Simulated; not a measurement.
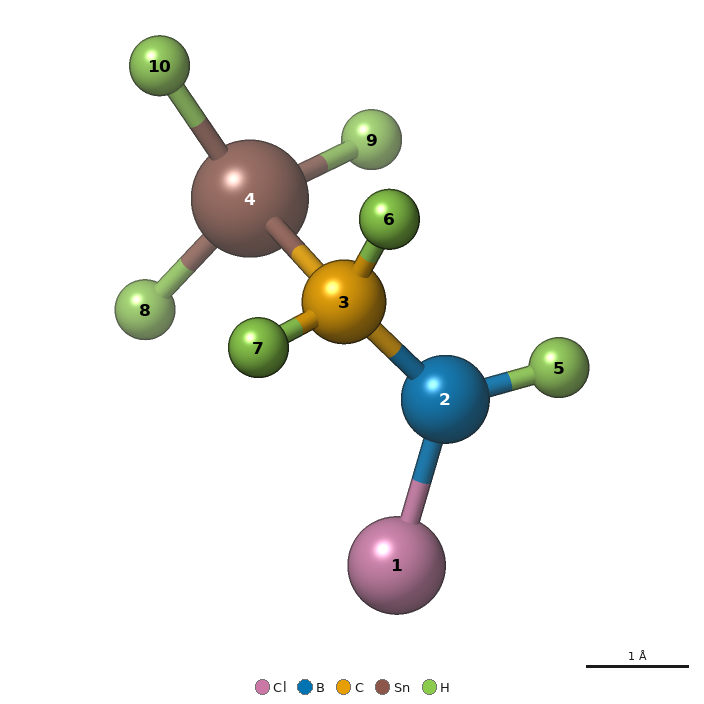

Orthographic view. Distant atoms are faded towards the background colour. The computed structure is the end point of a PBE0-D4/def2-TZVP optimisation. No frequency run is at hand to confirm it as a minimum.

Give the geometry as a Z-matrix, atoms in numerical order, with these reference atoms: 2 to 1; 3 to 2, 1; 4 to 3, 2, 1; 5 to 2, 3, 4; 6 to 3, 2, 5; 7 to 3, 6, 2; 8 to 4, 3, 7; 9 to 4, 8, 3; 10 to 4, 8, 9.

```
Cl 
B    1   1.762
C    2   1.520   1   120.9
Sn   3   2.184   2   104.4   1   -89.2
H    2   1.194   3   123.1   4    86.8
H    3   1.091   2   114.8   5   -26.1
H    3   1.091   6   111.6   2   135.3
H    4   1.703   3   108.9   7   -50.6
H    4   1.705   8   110.5   3   121.3
H    4   1.706   8   110.7   9   122.0
```

The PBE0-D4/def2-TZVP relaxation behind this (10 atoms in its input) took 63 s of wall time on 4 threads of Arm Neoverse V1. The host was shared, and the program was a development build.
